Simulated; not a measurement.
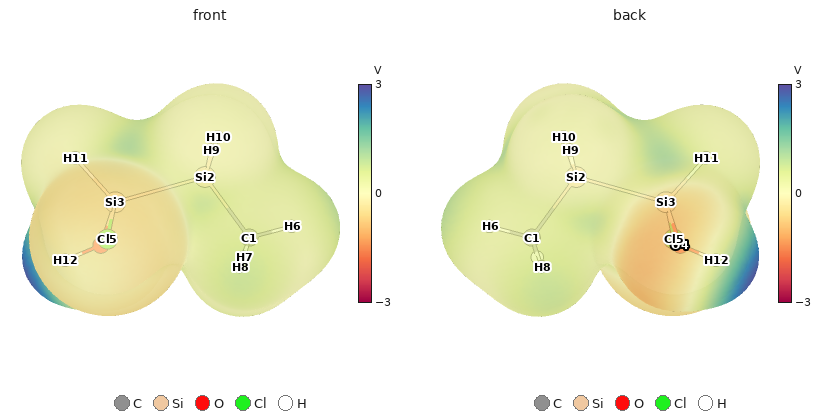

The picture shows: CH₇ClOSi₂ (SMILES C[SiH2][SiH](O)Cl). The electrostatic potential painted on the density surface at 0.002 e/bohr³, seen from the front and from behind; the colour scale runs from red (negative) to blue (positive).

Geometry: PBE0-D4/def2-TZVP.

Computed with an electronic-structure code, RKS PBE0-D4/def2-TZVPP.

```yaml
atoms:
  - { symbol: C, position_ang: [-1.5209, -0.7363, -0.8684] }
  - { symbol: Si, position_ang: [-0.1831, -1.0564, 0.4021] }
  - { symbol: Si, position_ang: [1.1081, 0.8681, 0.6959] }
  - { symbol: O, position_ang: [1.7801, 1.2333, -0.7576] }
  - { symbol: Cl, position_ang: [-0.1493, 2.4044, 1.2976] }
  - { symbol: H, position_ang: [-2.1490, -1.6197, -1.0017] }
  - { symbol: H, position_ang: [-2.1553, 0.0941, -0.5518] }
  - { symbol: H, position_ang: [-1.0772, -0.4787, -1.8321] }
  - { symbol: H, position_ang: [0.7065, -2.1756, -0.0174] }
  - { symbol: H, position_ang: [-0.7669, -1.4062, 1.7271] }
  - { symbol: H, position_ang: [2.1486, 0.8044, 1.7567] }
  - { symbol: H, position_ang: [2.3356, 2.0132, -0.8166] }
```

**Describe the electrostatic potential map.**

The most negative region (about −1.0 V) lies over O4, the most positive (about +2.8 V) over H12. O4 is a likely acceptor of a hydrogen bond.

Timing: a run of the PBE0-D4/def2-TZVPP single point behind this (12 atoms in its input) took 4.5 s of wall time on 4 threads of Arm Neoverse V2. The command was `dft run in.yaml --threads 4 --pin off --events-out ev --progress --plain --max-ram 10444MiB`. The host was shared, and the program was a development build.
